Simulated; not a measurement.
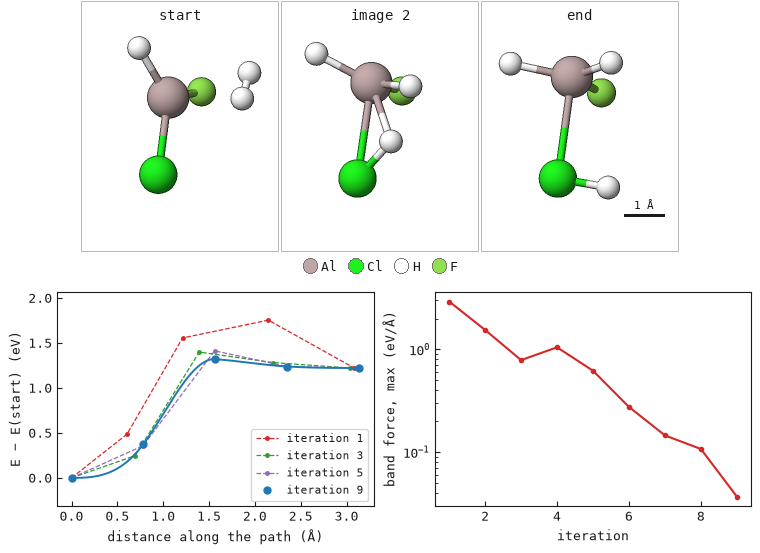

A search for the minimum-energy path of AlH₃ClF, made up at the start of AlHClF and H2 by the nudged elastic band. Images are numbered from 0 (start) to 4 (end). The plot follows the band through its iterations. The picture is a ball-and-stick view, seen at a tilt.

Method: RKS BLYP-D4/def2-SVP.

Input
```yaml
crystal:
  periodic: [false, false, false]
  atoms:
    - { symbol: Al, position_ang: [0.022559, 0.156581, 0.231298] }
    - { symbol: Cl, position_ang: [-0.057908, 0.766715, 2.257427] }
    - { symbol: H, position_ang: [1.366496, 0.084622, -0.580492] }
    - { symbol: F, position_ang: [-1.434993, -0.040879, -0.573621] }
    - { symbol: H, position_ang: [0.014878, -2.238744, 0.521664] }
    - { symbol: H, position_ang: [0.120368, -1.993895, 1.243724] }
basis:
  gaussian: { orbitals: def2-SVP }
hamiltonian:
  xc: blyp
  dispersion: d4
neb:
  order_check: false
  images: 3
  f_tol: 0.05
  max_iterations: 60
  climbing: false
  final_atoms:
    - { symbol: Al, position_ang: [0.16990439, -0.52397009, -0.35841908] }
    - { symbol: Cl, position_ang: [0.21061509, -0.08332419, 2.32404968] }
    - { symbol: H, position_ang: [1.29144279, 0.55124174, -0.68389281] }
    - { symbol: F, position_ang: [-1.4390571, -0.05115105, -0.57017991] }
    - { symbol: H, position_ang: [0.39986129, -2.09086802, -0.21532367] }
    - { symbol: H, position_ang: [-0.60136646, -1.0675284, 2.60376579] }
  initial_path:
    images:
      - { positions_ang: [[0.022559, 0.156581, 0.231298], [-0.057908, 0.766715, 2.257427], [1.366496, 0.084622, -0.580492], [-1.434993, -0.040879, -0.573621], [0.014878, -2.238744, 0.521664], [0.120368, -1.993895, 1.243724]] }
      - { positions_ang: [[0.00893812, 0.07174156, 0.10895431], [-0.03005054, 0.40894914, 2.41161775], [1.35600999, 0.03122056, -0.68760047], [-1.45197363, -0.04312148, -0.71502778], [0.05100798, -1.99971731, 0.56921175], [0.09746808, -1.73467247, 1.41284444]] }
      - { positions_ang: [[-0.00468276, -0.01309787, -0.01338939], [-0.00219307, 0.05118329, 2.5658085], [1.34552398, -0.02218088, -0.79470894], [-1.46895425, -0.04536396, -0.85643456], [0.08713795, -1.76069063, 0.6167595], [0.07456816, -1.47544994, 1.58196489]] }
      - { positions_ang: [[0.08261081, -0.26853398, -0.18590424], [0.10421101, -0.01607045, 2.44492909], [1.31848339, 0.26453043, -0.73930087], [-1.45400568, -0.04825751, -0.71330723], [0.24349962, -1.92577932, 0.20071792], [-0.26339915, -1.27148917, 2.09286534]] }
      - { positions_ang: [[0.16990439, -0.52397009, -0.35841908], [0.21061509, -0.08332419, 2.32404968], [1.29144279, 0.55124174, -0.68389281], [-1.4390571, -0.05115105, -0.57017991], [0.39986129, -2.09086802, -0.21532367], [-0.60136646, -1.0675284, 2.60376579]] }
```

Run as
```bash
dft run input.yaml --threads 1 --pin off --max-ram 2048MiB --backend cpu --events-out ev --progress --plain --runs-dir out
```

How did the profile develop, and is the result final?

Answer. The run is converged, with reservations. The band converged in 9 iterations. The largest component of the band force went from 2.9 to 0.037 eV/Å. No image climbed, so unless symmetry puts the highest image on the saddle point, the true maximum along this path can be higher. So few images resolve the path coarsely. The first iteration put the highest image at 1.75 eV. Forward barrier 1.32 eV, backward barrier 0.10 eV, with image 2 at the top; the reaction energy is +1.22 eV.

Limits of the set-up: the start holds two separate molecules, 2.4 Å apart at their closest, whose relative position is a soft coordinate.

Cost: the BLYP-D4/def2-SVP path search behind this (6 atoms in its input) needed 43 s of wall time on one thread of Arm Neoverse V1, with a peak memory of 0.11 GiB. The host was shared with other jobs. The program was a development build.
